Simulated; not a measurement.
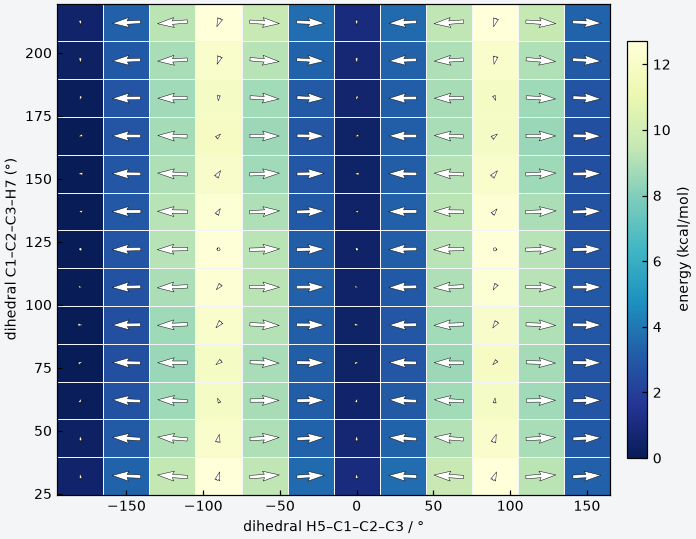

Energy landscape of C₃H₅O, SMILES [CH2]C(C)=O, spin multiplicity 2. The first coordinate is: dihedral H5–C1–C2–C3; the second: dihedral C1–C2–C3–H7. Nothing is relaxed (all other coordinates rigid). The scan uses a 12 × 13 grid. Points are written as (first, second). All energies are given in kcal/mol relative to the lowest grid point. All numbers below come from an electronic-structure code, UKS PBE0-D4/def2-SVP.

The picture shows one coloured cell a grid point, arrows along the force (downhill), their lengths compressed. 

Describe this landscape.

The lowest grid point is at (−180°, 152°). The same energy is found at (−180°, 92°). Some other grid points that lie below all their computed neighbours, which need not make them true minima: (0°, 152°) (0.43 kcal/mol higher); (0°, 92°) (0.43 kcal/mol higher). The highest grid point, (−90°, 212°), lies 12.7 kcal/mol above the lowest.

The input of one point:

```yaml
crystal:
  periodic: [false, false, false]
  atoms:
    - { symbol: C, position_ang: [-0.784658, 1.005811, -0.618684] }
    - { symbol: C, position_ang: [0.08739, -0.137062, -0.566367] }
    - { symbol: C, position_ang: [0.542035, -0.662743, 0.777767] }
    - { symbol: O, position_ang: [0.45876, -0.680332, -1.605166] }
    - { symbol: H, position_ang: [-1.098905, 1.366315, -1.601071] }
    - { symbol: H, position_ang: [-1.137735, 1.517711, 0.279643] }
    - { symbol: H, position_ang: [0.744815, -1.740777, 0.690521] }
    - { symbol: H, position_ang: [1.493603, -0.180392, 1.047514] }
    - { symbol: H, position_ang: [-0.186245, -0.497409, 1.582867] }
magnetization:
  spin_polarized: true
  initial_magnetization: 1
basis:
  gaussian: { orbitals: def2-SVP }
hamiltonian:
  xc: pbe0
  dispersion: d4
output:
  forces: true
```

Each point was launched as `dft run input.yaml --threads 1 --pin off --max-ram 2560MiB --backend cpu --events-out ev --progress --plain --runs-dir out`. The whole map (156 points run) took 11 min on 1 thread of Arm Neoverse V2, with other jobs on the host.
